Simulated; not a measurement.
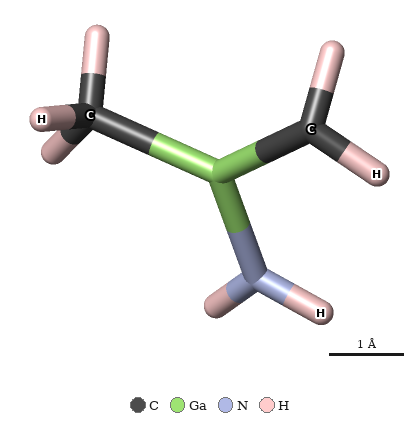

*The input geometry (stick view, seen at a tilt). Sticks mark near contacts.*

Bond lengths as drawn: C–Ga 1.97 Å, C–H 1.09 Å, Ga–N 1.82 Å and H–N 1.01 Å.

**Geometry relaxation, with input and output: C$_{2}$H$_{7}$GaN**

C$_{2}$H$_{7}$GaN, multiplicity 2, computed with r2SCAN/def2-SVP, UKS.

Figures and captions count atoms from 1; the log counts them from 0 in places.

The input:
```yaml
crystal:
  periodic: [false, false, false]
  atoms:
    - {symbol: C, position_ang: [-0.496600, 1.795100, -0.383100]}
    - {symbol: Ga, position_ang: [-0.078800, -0.097900, -0.052000]}
    - {symbol: C, position_ang: [1.442300, -0.783000, 0.989400]}
    - {symbol: "N", position_ang: [-1.206800, -1.333200, -0.779100]}
    - {symbol: H, position_ang: [-1.389900, 1.910300, -0.999000]}
    - {symbol: H, position_ang: [-0.659300, 2.323300, 0.559900]}
    - {symbol: H, position_ang: [1.414300, -0.397200, 2.011600]}
    - {symbol: H, position_ang: [1.443400, -1.873300, 1.034100]}
    - {symbol: H, position_ang: [2.387700, -0.456700, 0.548400]}
    - {symbol: H, position_ang: [-2.017200, -1.104900, -1.329400]}
    - {symbol: H, position_ang: [-1.098200, -2.328000, -0.677500]}
basis:
  gaussian: {orbitals: def2-SVP}
magnetization: {spin_polarized: true, initial_magnetization: 1}
hamiltonian: {xc: r2scan}
relax: {}
```

Hardware: 1 thread of Arm Neoverse V2, 112 GiB of memory available, shared host.

Launched with:
```bash
dft run job.yaml --threads 1 --pin off --max-ram 3480MiB --events-out events.jsonl --progress --plain --runs-dir runs
```

Output:
```
The last accepted step is kept in runs//last_step.txt (removed where the run ends without a failure and the disk answers)
Functional definition: r2SCAN
  name "r2SCAN"
  parameter k0 = 0.174
  parameter k1 = 0.065
  parameter a1 = 4.9479
  exchange = r2scan_x(k0 = k0, k1 = k1, a1 = a1)
  correlation = r2scan_c
1249 factors; their error is unknown
mean field evaluation 1: about -56027.5958 eV, gradient 6.0e1 eV
mean field evaluation 2: about -55994.4301 eV, gradient 9.4e1 eV
mean field evaluation 4: about -56042.9983 eV, gradient 5.5e0 eV
mean field evaluation 8: about -56043.1525 eV, gradient 1.2e-1 eV
mean field evaluation 16: about -56043.1007 eV, gradient 4.7e-4 eV
mean field -56043.10070545 eV, -2059.5459635473 hartree, gradient 5.5e-5 eV, S^2 0.756053; 0 other end points of the search recorded, 0 dependent functions left out
the calculation of the forces begins
reference -56043.10071872 eV, -2059.5459640349 hartree; 29, 28 occupied and 80, 81 virtual orbitals, 1249 factors
relax step   1: F+E_penalty+E_count = -56043.10070545 eV  Δ(F+E_penalty+E_count) = +0.000e0 eV  max|allowed force component| = 1.369e0 eV/Å  Δτ_max = 0.0000 Å  (33 SCF iters, accepted)
these checks for a lower state are left out or cut short: starts, cluster_reference, orbital_swaps, neighbouring_geometries, increment
1249 factors; their error is unknown
mean field -56043.30252487 eV, -2059.5533802742 hartree, gradient 1.1e-5 eV, S^2 0.757192; 0 other end points of the search recorded, 0 dependent functions left out
the calculation of the forces begins
reference -56043.30253836 eV, -2059.5533807701 hartree; 29, 28 occupied and 80, 81 virtual orbitals, 1249 factors
relax step   2: F+E_penalty+E_count = -56043.30252487 eV  Δ(F+E_penalty+E_count) = -2.018e-1 eV  max|allowed force component| = 1.431e0 eV/Å  Δτ_max = 0.1989 Å  (41 SCF iters, accepted)
these checks for a lower state are left out or cut short: starts, cluster_reference, orbital_swaps, neighbouring_geometries, increment
1249 factors; their error is unknown
mean field evaluation 32: about -56043.4174 eV, gradient 4.6e-3 eV
mean field -56043.41737676 eV, -2059.5576010033 hartree, gradient 6.6e-5 eV, S^2 0.756838; 0 other end points of the search recorded, 0 dependent functions left out
the calculation of the forces begins
reference -56043.41739021 eV, -2059.5576014976 hartree; 29, 28 occupied and 80, 81 virtual orbitals, 1249 factors
relax step   3: F+E_penalty+E_count = -56043.41737676 eV  Δ(F+E_penalty+E_count) = -1.149e-1 eV  max|allowed force component| = 9.749e-1 eV/Å  Δτ_max = 0.1253 Å  (35 SCF iters, accepted)
these checks for a lower state are left out or cut short: starts, cluster_reference, orbital_swaps, neighbouring_geometries, increment
1249 factors; their error is unknown
mean field -56043.45563832 eV, -2059.5590070895 hartree, gradient 1.7e-5 eV, S^2 0.756516; 0 other end points of the search recorded, 0 dependent functions left out
the calculation of the forces begins
reference -56043.45565170 eV, -2059.5590075813 hartree; 29, 28 occupied and 80, 81 virtual orbitals, 1249 factors
relax step   4: F+E_penalty+E_count = -56043.45563832 eV  Δ(F+E_penalty+E_count) = -3.826e-2 eV  max|allowed force component| = 2.495e-1 eV/Å  Δτ_max = 0.2000 Å  (35 SCF iters, accepted)
these checks for a lower state are left out or cut short: starts, cluster_reference, orbital_swaps, neighbouring_geometries, increment
1249 factors; their error is unknown
mean field -56043.46265441 eV, -2059.5592649261 hartree, gradient 2.3e-5 eV, S^2 0.756622; 0 other end points of the search recorded, 0 dependent functions left out
the calculation of the forces begins
reference -56043.46266776 eV, -2059.5592654170 hartree; 29, 28 occupied and 80, 81 virtual orbitals, 1249 factors
relax step   5: F+E_penalty+E_count = -56043.46265441 eV  Δ(F+E_penalty+E_count) = -7.016e-3 eV  max|allowed force component| = 1.157e-1 eV/Å  Δτ_max = 0.1294 Å  (34 SCF iters, accepted)
these checks for a lower state are left out or cut short: starts, cluster_reference, orbital_swaps, neighbouring_geometries, increment
1249 factors; their error is unknown
mean field -56043.46882602 eV, -2059.5594917285 hartree, gradient 1.1e-5 eV, S^2 0.756626; 0 other end points of the search recorded, 0 dependent functions left out
the calculation of the forces begins
reference -56043.46883935 eV, -2059.5594922186 hartree; 29, 28 occupied and 80, 81 virtual orbitals, 1249 factors
relax step   6: F+E_penalty+E_count = -56043.46882602 eV  Δ(F+E_penalty+E_count) = -6.172e-3 eV  max|allowed force component| = 9.071e-2 eV/Å  Δτ_max = 0.0751 Å  (34 SCF iters, accepted)
these checks for a lower state are left out or cut short: starts, cluster_reference, orbital_swaps, neighbouring_geometries, increment
1249 factors; their error is unknown
mean field -56043.46883834 eV, -2059.5594921813 hartree, gradient 2.4e-5 eV, S^2 0.756651; 0 other end points of the search recorded, 0 dependent functions left out
the calculation of the forces begins
reference -56043.46885167 eV, -2059.5594926711 hartree; 29, 28 occupied and 80, 81 virtual orbitals, 1249 factors
relax step   7: F+E_penalty+E_count = -56043.46883834 eV  Δ(F+E_penalty+E_count) = -1.232e-5 eV  max|allowed force component| = 5.787e-2 eV/Å  Δτ_max = 0.0299 Å  (35 SCF iters, accepted)
these checks for a lower state are left out or cut short: starts, cluster_reference, orbital_swaps, neighbouring_geometries, increment
1249 factors; their error is unknown
mean field evaluation 64: about -56043.5224 eV, gradient 2.1e-3 eV
mean field -56043.46934942 eV, -2059.5595109632 hartree, gradient 2.1e-5 eV, S^2 0.756650; 0 other end points of the search recorded, 0 dependent functions left out
the calculation of the forces begins
reference -56043.46936275 eV, -2059.5595114532 hartree; 29, 28 occupied and 80, 81 virtual orbitals, 1249 factors
relax step   8: F+E_penalty+E_count = -56043.46934942 eV  Δ(F+E_penalty+E_count) = -5.111e-4 eV  max|allowed force component| = 4.979e-3 eV/Å  Δτ_max = 0.0142 Å  (35 SCF iters, accepted)
```

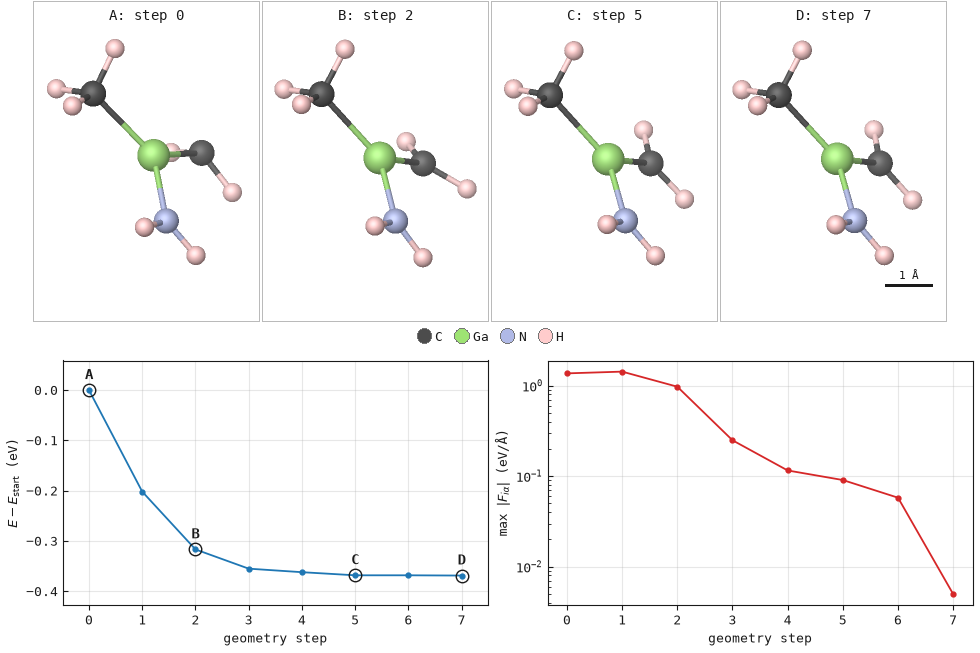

*Frames of the relaxation (ball-and-stick view, seen at an oblique angle) above the curves, on which the letters mark them (the first geometry is step 0 here and step 1 in the log).*

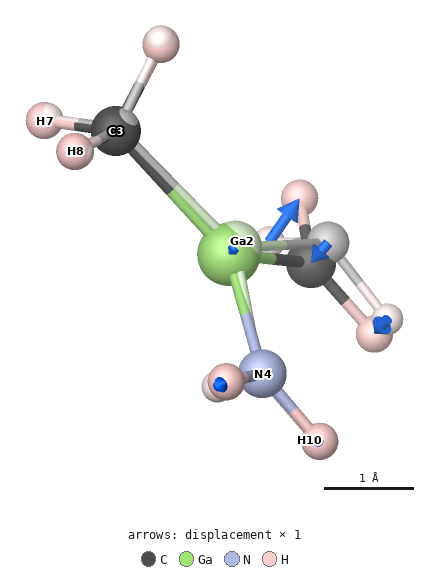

*Start (faint) and end (solid) with the displacements as blue arrows, at true length (ball-and-stick view, seen at an oblique angle). The two geometries are laid on each other by the best rigid fit.*

The energy falls by 0.369 eV in 7 geometry steps. Largest force component: 1.4 eV/Å at the start, 0.005 eV/Å at the end. H6 moves most after the best rigid fit: 0.60 Å. By element the largest moves are H 0.60 Å, C 0.30 Å, Ga 0.10 Å, N 0.08 Å. Among the contacts that change: C1–Ga2 1.967 → 1.932 Å, N4–H10 1.006 → 1.014 Å, C1–H5 1.091 → 1.098 Å, Ga2–C3 1.967 → 1.960 Å. Among the angles that change: Ga2–C1–H6 110.6° → 123.8°, Ga2–C1–H5 111.8° → 123.1°, H5–C1–H6 108.3° → 113.1°. (Atoms are counted from 1 in the order of the input.)

```
1249 factors; their error is unknown
mean field -56043.46934942 eV, -2059.5595109632 hartree, gradient 2.2e-5 eV, S^2 0.756650; 1 other end points of the search recorded, 0 dependent functions left out
the calculation of the forces begins
reference -56043.46936275 eV, -2059.5595114532 hartree; 29, 28 occupied and 80, 81 virtual orbitals, 1249 factors
Total energy: -56043.46936275 eV, -2059.5595114532 hartree
Atom 0 at    -0.710495     1.685210    -0.207486 Å, force    -0.001481     0.001756    -0.001550 eV/Å
Atom 1 at    -0.146110    -0.149497     0.008969 Å, force     0.000497    -0.001298     0.001922 eV/Å
Atom 2 at     1.406395    -0.778861     1.025990 Å, force    -0.002212     0.002967    -0.002183 eV/Å
Atom 3 at    -1.181983    -1.385138    -0.836104 Å, force     0.001170     0.001700     0.001171 eV/Å
Atom 4 at    -1.586342     1.976717    -0.802345 Å, force    -0.001324     0.001176     0.000189 eV/Å
Atom 5 at    -0.195348     2.540832     0.247370 Å, force     0.002487    -0.002199     0.000377 eV/Å
Atom 6 at     1.386013    -0.387841     2.055818 Å, force     0.003141    -0.000276     0.001864 eV/Å
Atom 7 at     1.449359    -1.877534     1.074902 Å, force    -0.001722    -0.000088    -0.002609 eV/Å
Atom 8 at     2.340036    -0.420957     0.562115 Å, force     0.004529     0.000496     0.004438 eV/Å
Atom 9 at    -2.002112    -1.162363    -1.390124 Å, force    -0.004979    -0.002796    -0.004100 eV/Å
Atom 10 at    -1.018511    -2.386069    -0.815805 Å, force    -0.000105    -0.001437     0.000481 eV/Å
Dipole moment:    -0.070487    -0.099000    -0.061041 e Å
```

Trajectory as extended XYZ (Å, eV, eV/Å), 8 frames, from step=1 to step=8:
```
11
Properties=species:S:1:pos:R:3:forces:R:3 step=1 energy=-56043.10070
C    -0.4966    1.7951   -0.3831   -0.7955  -1.3690   0.6880
Ga   -0.0788   -0.0979   -0.0520    0.5167   0.1091  -0.2232
C     1.4423   -0.7830    0.9894   -0.3272   0.1098  -0.1691
N    -1.2068   -1.3332   -0.7791    0.3115   0.4983   0.1373
H    -1.3899    1.9103   -0.9990   -0.0228   0.4612  -0.5915
H    -0.6593    2.3233    0.5599    0.3826   0.6459   0.1134
H     1.4143   -0.3972    2.0116    0.0023   0.1039   0.2971
H     1.4434   -1.8733    1.0341    0.0014  -0.3267   0.0288
H     2.3877   -0.4567    0.5484    0.2477   0.1090  -0.1388
H    -2.0172   -1.1049   -1.3294   -0.3321   0.0540  -0.2412
H    -1.0982   -2.3280   -0.6775    0.0153  -0.3954   0.0991
11
Properties=species:S:1:pos:R:3:forces:R:3 step=2 energy=-56043.30252
C    -0.6399    1.7018   -0.2990   -1.0030   1.4312   0.6435
Ga   -0.0707   -0.1551   -0.0467   -0.1945   0.3481   0.0121
C     1.4563   -0.8069    0.9992   -0.0745   0.1202  -0.1157
N    -1.1903   -1.3720   -0.8082    0.1536  -0.0073   0.0409
H    -1.4108    2.0614   -1.0606    0.9402  -0.5800   0.6463
H    -0.5793    2.5040    0.5373    0.2049  -1.2274  -1.1969
H     1.4188   -0.4225    2.0288   -0.0146   0.0265   0.0632
H     1.4898   -1.9039    1.0377   -0.0008  -0.0684  -0.0085
H     2.3943   -0.4439    0.5529    0.0685  -0.0141  -0.0023
H    -2.0084   -1.1356   -1.3562   -0.0767   0.0125  -0.0237
H    -1.1187   -2.3728   -0.6620   -0.0032  -0.0414  -0.0588
11
Properties=species:S:1:pos:R:3:forces:R:3 step=3 energy=-56043.41738
C    -0.7132    1.6869   -0.2321   -0.0683   0.9749   0.2477
Ga   -0.1256   -0.1536   -0.0047   -0.1710   0.1520  -0.0195
C     1.4330   -0.7904    1.0013   -0.0186   0.0699  -0.0607
N    -1.1937   -1.3906   -0.8101    0.0775  -0.2041   0.0132
H    -1.3477    2.0654   -1.0718    0.3269  -0.3506   0.4444
H    -0.4656    2.5242    0.4888   -0.1348  -0.8188  -0.6340
H     1.4088   -0.4215    2.0385   -0.0046  -0.0005   0.0203
H     1.4835   -1.8890    1.0222   -0.0053  -0.0168   0.0057
H     2.3611   -0.4110    0.5442    0.0151  -0.0090   0.0110
H    -2.0520   -1.1675   -1.3058    0.0627  -0.0524   0.0217
H    -1.0476   -2.3984   -0.7473   -0.0795   0.2555  -0.0498
11
Properties=species:S:1:pos:R:3:forces:R:3 step=4 energy=-56043.45564
C    -0.6855    1.6760   -0.1962   -0.1486   0.1675  -0.0527
Ga   -0.1691   -0.1698    0.0044    0.2039   0.1615   0.0690
C     1.4035   -0.7582    1.0047    0.0166  -0.1265   0.0766
N    -1.1647   -1.4000   -0.8785   -0.2495  -0.1932  -0.0809
H    -1.4335    2.0084   -0.9318    0.0369   0.0112   0.0638
H    -0.2831    2.5024    0.4099   -0.0078  -0.1071  -0.0727
H     1.3824   -0.3656    2.0344    0.0067  -0.0051  -0.0078
H     1.4647   -1.8560    1.0558    0.0347  -0.0045   0.0251
H     2.3289   -0.3872    0.5352   -0.0102   0.0178  -0.0162
H    -2.0449   -1.1905   -1.3415    0.0656   0.0227   0.0028
H    -1.0577   -2.4049   -0.7732    0.0517   0.0557  -0.0069
11
Properties=species:S:1:pos:R:3:forces:R:3 step=5 energy=-56043.46265
C    -0.7060    1.6826   -0.2081    0.0453   0.0103   0.0583
Ga   -0.1527   -0.1566    0.0026   -0.1157  -0.0777  -0.0012
C     1.3987   -0.7756    1.0278    0.0728   0.0316  -0.0731
N    -1.1967   -1.3962   -0.8339    0.1136   0.0843   0.0589
H    -1.5325    2.0073   -0.8531   -0.0173  -0.0145  -0.0050
H    -0.2102    2.5142    0.3098   -0.0140   0.0089  -0.0232
H     1.3945   -0.3559    2.0461   -0.0076   0.0293  -0.0020
H     1.4535   -1.8715    1.1112   -0.0343  -0.0034  -0.0370
H     2.3215   -0.4246    0.5348    0.0120  -0.0237   0.0601
H    -2.0493   -1.1835   -1.3392   -0.0028  -0.0046  -0.0617
H    -0.9799   -2.3857   -0.8747   -0.0520  -0.0406   0.0259
11
Properties=species:S:1:pos:R:3:forces:R:3 step=6 energy=-56043.46883
C    -0.7117    1.6871   -0.2012   -0.0098  -0.0222  -0.0072
Ga   -0.1547   -0.1509    0.0113    0.0307   0.0375   0.0091
C     1.4029   -0.7755    1.0232   -0.0069  -0.0017   0.0156
N    -1.1832   -1.3902   -0.8331   -0.0907  -0.0558  -0.0805
H    -1.5694    1.9914   -0.8161    0.0038   0.0012   0.0102
H    -0.2016    2.5322    0.2777    0.0006   0.0133  -0.0020
H     1.3995   -0.3647    2.0459    0.0035  -0.0083  -0.0084
H     1.4347   -1.8737    1.0916    0.0053   0.0062   0.0012
H     2.3341   -0.4358    0.5409    0.0023  -0.0021   0.0033
H    -2.0014   -1.1752   -1.3964    0.0610  -0.0052   0.0473
H    -1.0084   -2.3903   -0.8206    0.0003   0.0371   0.0114
11
Properties=species:S:1:pos:R:3:forces:R:3 step=7 energy=-56043.46884
C    -0.7117    1.6800   -0.2061    0.0092   0.0268   0.0110
Ga   -0.1438   -0.1529    0.0125   -0.0237   0.0297  -0.0191
C     1.4100   -0.7797    1.0283   -0.0013  -0.0049   0.0029
N    -1.1862   -1.3776   -0.8400    0.0139  -0.0579   0.0039
H    -1.5843    1.9667   -0.8081   -0.0011   0.0016   0.0014
H    -0.2046    2.5387    0.2526   -0.0021  -0.0061  -0.0046
H     1.3963   -0.3782    2.0542   -0.0044  -0.0023   0.0019
H     1.4504   -1.8779    1.0881   -0.0007  -0.0014  -0.0025
H     2.3430   -0.4289    0.5577    0.0019  -0.0008  -0.0039
H    -2.0067   -1.1571   -1.3950    0.0173   0.0178   0.0140
H    -1.0215   -2.3786   -0.8211   -0.0089  -0.0025  -0.0049
11
Properties=species:S:1:pos:R:3:forces:R:3 step=8 energy=-56043.46935
C    -0.7105    1.6852   -0.2075   -0.0015   0.0018  -0.0015
Ga   -0.1461   -0.1495    0.0090    0.0005  -0.0013   0.0019
C     1.4064   -0.7789    1.0260   -0.0022   0.0030  -0.0022
N    -1.1820   -1.3851   -0.8361    0.0012   0.0017   0.0012
H    -1.5863    1.9767   -0.8023   -0.0013   0.0012   0.0002
H    -0.1953    2.5408    0.2474    0.0025  -0.0022   0.0004
H     1.3860   -0.3878    2.0558    0.0031  -0.0003   0.0019
H     1.4494   -1.8775    1.0749   -0.0017  -0.0001  -0.0026
H     2.3400   -0.4210    0.5621    0.0045   0.0005   0.0044
H    -2.0021   -1.1624   -1.3901   -0.0050  -0.0028  -0.0041
H    -1.0185   -2.3861   -0.8158   -0.0001  -0.0014   0.0005
```

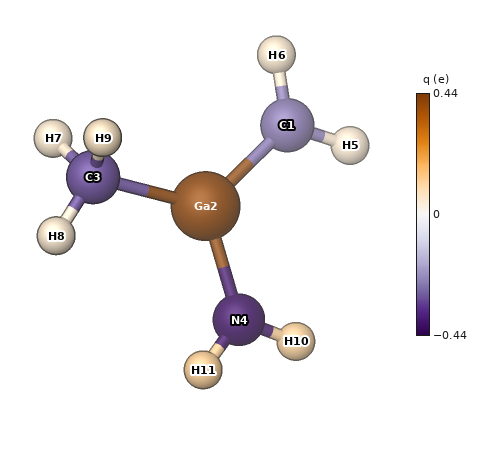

*Mulliken charges, as the colour of each atom (ball-and-stick view, seen at a tilt; atoms are numbered from 1 in the order of the input).*

By element: C −0.30 to −0.28, Ga +0.42, N −0.40 and H +0.05 to +0.13 e.

Results in brief:

- outcome: converged
- total energy: −2059.559511 hartree
- basis functions: 109
- largest force: 0.007 eV/Å
- ⟨S²⟩: 0.757
- SCF solution under orbital rotations: stable
- dipole moment: 0.65 D
- wall time: 2.2 min
- peak memory: 0.23 GiB
